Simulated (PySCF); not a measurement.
CH7ClNOSi2 (doublet)

| atom | x (Å) | y (Å) | z (Å) |
| --- | --- | --- | --- |
| Si | -1.1160 | 0.1950 | 0.1993 |
| C | 0.3359 | -0.8050 | -0.3647 |
| Si | 2.0111 | -0.0008 | -0.0110 |
| O | -0.7359 | 1.7772 | -0.0625 |
| Cl | -1.4412 | -0.1178 | 2.2291 |
| N | -2.6340 | -0.1870 | -0.5882 |
| H | 0.2972 | -1.7877 | 0.1336 |
| H | 0.2589 | -0.9822 | -1.4514 |
| H | 3.0982 | -0.9808 | -0.3214 |
| H | 2.1040 | 0.3751 | 1.4309 |
| H | 2.2039 | 1.2113 | -0.8565 |
| H | -1.4249 | 2.4337 | 0.0771 |
| H | -2.9490 | -1.1477 | -0.4036 |

Geometry: PBE0-D3(BJ)/def2-SVP.

Computed with UKS B3LYP, IGLO-III on C Cl N O Si, pcH-1 on H, non-relativistic, mean-field spin-orbit, GIAO (PySCF 2.14.0, density-fitted response routines).

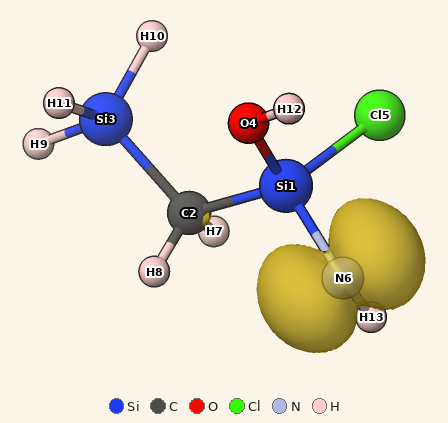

Figure 1. Isosurfaces of the spin density (α minus β) at +0.04 (yellow) and −0.04 e/Å³ (cyan), seen at an oblique angle.

### Which atoms carry the spin?

The unpaired spin (1 electron) lies mostly on N6 (about 0.8) and Si1 (about 0.1), in electrons by Hirshfeld's partition.

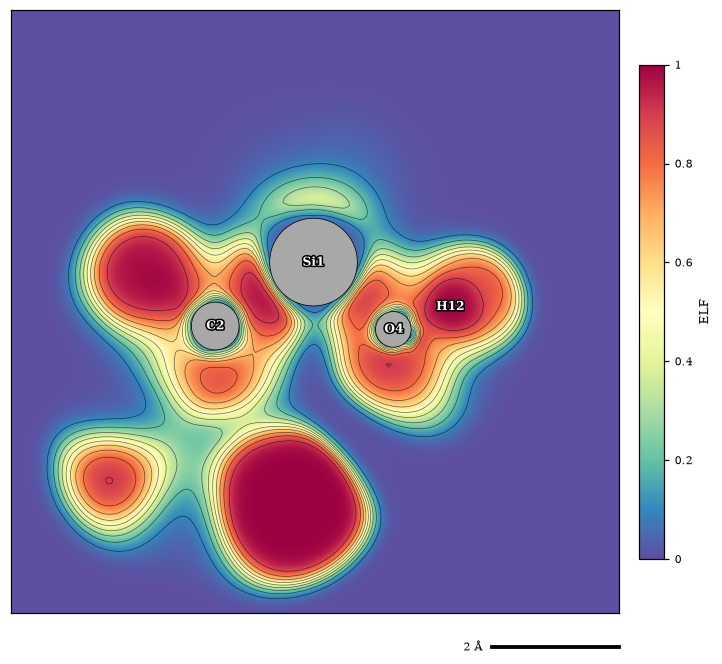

Figure 2. Electron localisation function on the plane of atoms C2, Si1 and O4. Grey discs cover the atomic cores.

### Interpret the plot.

Atoms in the plane: Si, C, O and H. Si–O (1.65 Å): the ELF peaks at about 0.90 between the atoms, as expected for a shared but strongly polarised pair. C–Si (1.85 Å): the ELF peaks at about 0.95 between the atoms; a shared electron pair. O–H (0.96 Å): the ELF climbs to about 1 towards the hydrogen, as it does in any bond to H: an ordinary covalent bond to hydrogen. The ELF also peaks beside O4, away from the bonds: non-bonding electrons, paired or unpaired.

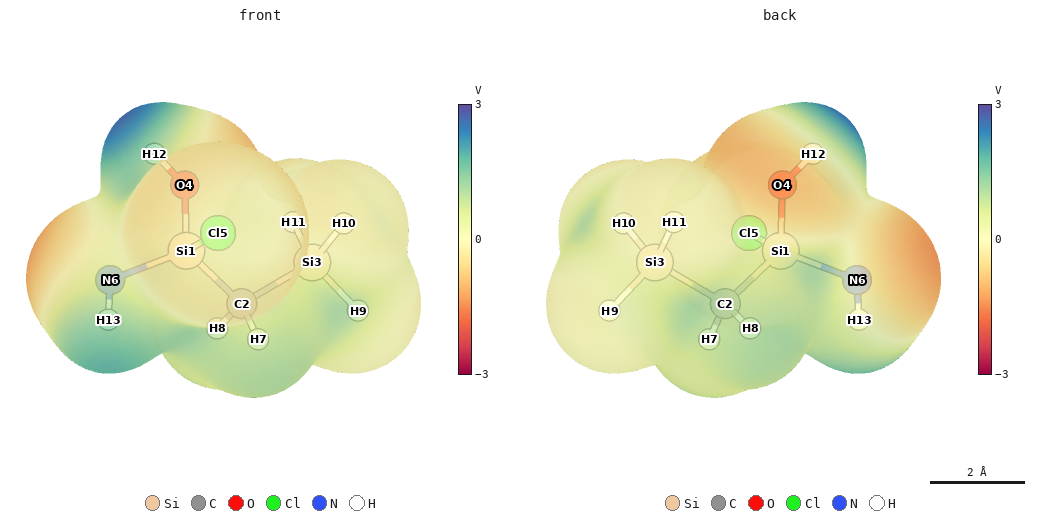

Figure 3. The electrostatic potential painted on the density surface at 0.002 e/bohr³, seen from the front and from behind; the colour scale runs from red (negative) to blue (positive).

### Describe the electrostatic potential map.

The most negative region (about −1.3 V) lies over N6, the most positive (about +2.5 V) over H12. N6 is a likely acceptor of a hydrogen bond.

Time and hardware: the PySCF run behind this (13 atoms in its input) took 96 s of wall time on one thread of Arm Neoverse V2, with a peak memory of 1.1 GiB. The host was shared with other jobs, which can slow a run.
